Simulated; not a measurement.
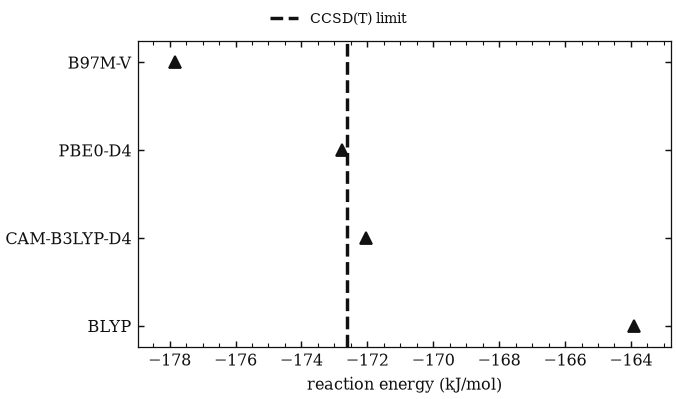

Electronic reaction energy of CH₈OSi₂ (C[SiH2]O[SiH3]) + C₄H₉ClO (CCOCCCl) → CH₇ClOSi₂ (C[SiH2]O[SiH2]Cl) + C₄H₁₀O (CCOCC) (SMILES in brackets) at several levels (functionals in def2-TZVPP unless a basis is named), isolated molecules at PBE0-D4 triple-zeta geometries, minima by their frequencies, no zero-point or thermal terms. The line is frozen-core CCSD(T) at the basis limit (MP2 extrapolated from triple and quadruple zeta, plus CCSD(T) less MP2 in a smaller set). No dispersion term is added to BLYP.

Q: What range do the values span, the line included?

A: From −177.8 kJ/mol (B97M-V) to −163.9 kJ/mol (BLYP).

Q: Give the values.

A:
| level | kJ/mol | less CCSD(T) limit |
| --- | --- | --- |
| B97M-V | −177.8 | −5.2 |
| PBE0-D4 | −172.8 | −0.2 |
| CAM-B3LYP-D4 | −172.0 | 0.6 |
| BLYP | −163.9 | 8.7 |
| CCSD(T) limit | −172.6 | 0.0 |

Caveats: one conformer of each flexible molecule.
